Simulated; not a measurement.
# Bands of 2H-MoSe₂ bilayer along high-symmetry lines

2H-MoSe₂ bilayer, with a = 3.279 Å in the plane. These bands were taken from a PBE calculation by the program (a plane-wave cutoff of 420 eV and 18 × 18 × 1 k-points). Zero is the top of the valence band.

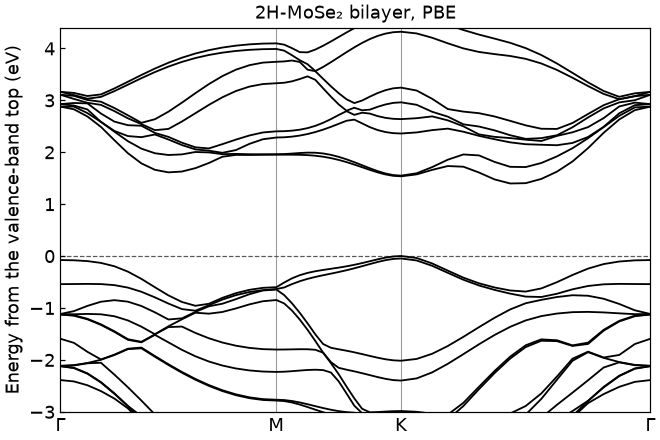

Along this path the valence-band top lies at K and the conduction-band bottom between K and Γ (about 44 % of the way from K). That makes an indirect gap of 1.40 eV. Vertical transitions start at 1.54 eV, at K. Gaps from PBE tend to fall short of measured ones, often by a third or more. Spin–orbit coupling isn't included.

| point | highest filled (eV) | lowest empty (eV) | difference (eV) |
| --- | --- | --- | --- |
| Γ | −0.08 | 2.88 | 2.96 |
| M | −0.60 | 1.95 | 2.55 |
| K | 0.00 | 1.54 | 1.54 |

The run (SCF, bands and DOS, PBE-D3(BJ), MoSe2, 6 atoms, k-mesh 18×18×1, cutoff 420 eV) took 32 s on 4 threads of Intel Xeon Platinum 8559C (Emerald Rapids), shared host.
